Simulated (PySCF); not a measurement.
```tsv
atom	x (Å)	y (Å)	z (Å)
C	1.8628	-0.0230	-0.0350
N	0.4609	0.2984	-0.0260
C	-0.4759	-0.3719	0.6600
C	-1.8718	0.1536	0.5200
S	-0.1404	-1.6746	1.6004
H	2.4497	0.8102	0.3564
H	2.0123	-0.8978	0.5963
H	2.1972	-0.2484	-1.0494
H	0.1701	1.0899	-0.5821
H	-2.5643	-0.5009	1.0405
H	-2.1574	0.2118	-0.5304
H	-1.9420	1.1520	0.9527
```

Geometry: GFN2-xTB.

The calculation used PBE0/pcSseg-1, SCF density, gas phase, non-relativistic (PySCF 2.14.0).

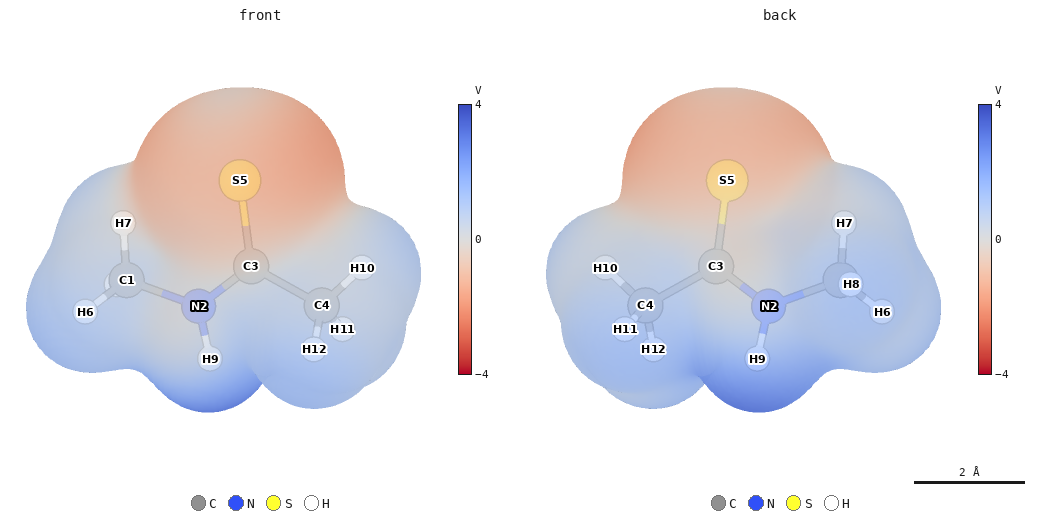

C3H7NS (SMILES CNC(C)=S). The electrostatic potential painted on the density surface at 0.004 e/bohr³, seen from the front and from behind; red is negative and blue positive.

Where is the surface potential most negative and most positive?

The most negative region (about −1.7 V, or −39 kcal/mol for a unit charge) lies over S5, the most positive (about +2.9 V, or +67 kcal/mol for a unit charge) over H9.

What dipole moment does the calculation give?

Its dipole moment is 4.66 D.

The PBE0/pcSseg-1 NMR shielding run behind this (12 atoms in its input) took 21 s of wall time on one thread of Arm Neoverse N1, with a peak memory of 0.58 GiB. The host was shared, so the time is rough.
